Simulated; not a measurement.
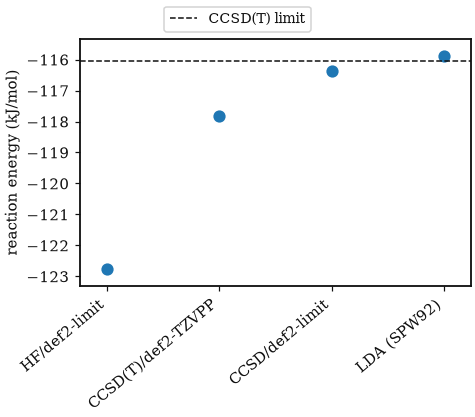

Electronic reaction energy of CH₆B₂S (BCBS) + SiNH₄F (N[SiH2]F) → BSiNH₅F (BN[SiH2]F) + CH₅BS (CBS) (SMILES in brackets) at several levels (functionals in def2-TZVPP unless a basis is named), isolated molecules at PBE0-D4 triple-zeta geometries, minima by their frequencies, no zero-point or thermal terms. The line is frozen-core CCSD(T) at the basis limit (MP2 extrapolated from triple and quadruple zeta, plus CCSD(T) less MP2 in a smaller set). The distance of CCSD(T)/def2-TZVPP to the limit includes basis error.

Question: Which level comes closest to the line (CCSD(T) limit), and which misses most?

Answer: Closest LDA (SPW92) (−115.9 kJ/mol), against −116.0 kJ/mol; farthest HF/def2-limit (−122.8 kJ/mol).

Question: Give the values.

Answer:
| level | kJ/mol | less CCSD(T) limit |
| --- | --- | --- |
| HF/def2-limit | −122.8 | −6.7 |
| CCSD(T)/def2-TZVPP | −117.8 | −1.8 |
| CCSD/def2-limit | −116.4 | −0.3 |
| LDA (SPW92) | −115.9 | 0.2 |
| CCSD(T) limit | −116.0 | 0.0 |

Caveats: one conformer of each flexible molecule.
